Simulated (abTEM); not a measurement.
# A simulated STEM picture of monolayer WSe₂

Monolayer WSe₂, with a = 3.320 Å in the plane. Multislice simulation (abTEM) with 80 keV electrons focused to a probe of 25 mrad half-angle, through the single layer, with the atoms at rest. The potential is that of free atoms plus the change by bonding from a density by PBE in GPAW (a 600 eV cutoff and 9 × 9 × 1 k-points). The annular bright-field detector collects from 12 to 25 mrad. Columns that are equal by symmetry are averaged.

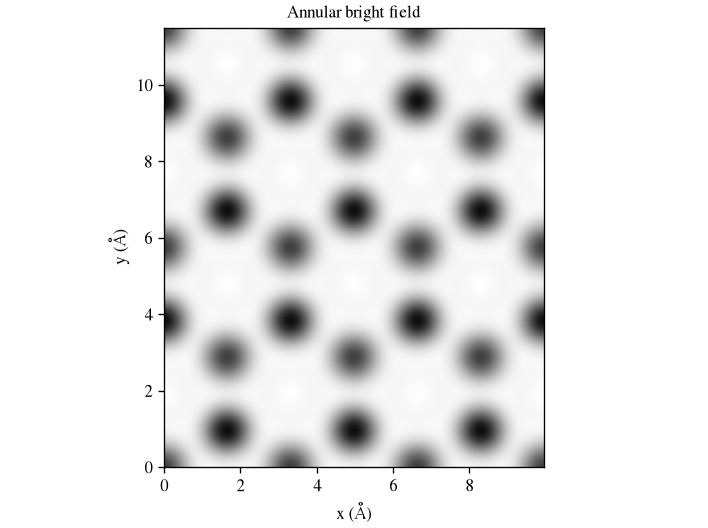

In the annular bright field atoms are dark: the Se column lies about 9 % under the open gap and W about 7 %. In the length of one repeat the Se column holds two atoms and the W column one.

Run time: 9.7 s on 1 thread of Arm Neoverse N1, shared host (abTEM, STEM image, WSe2).
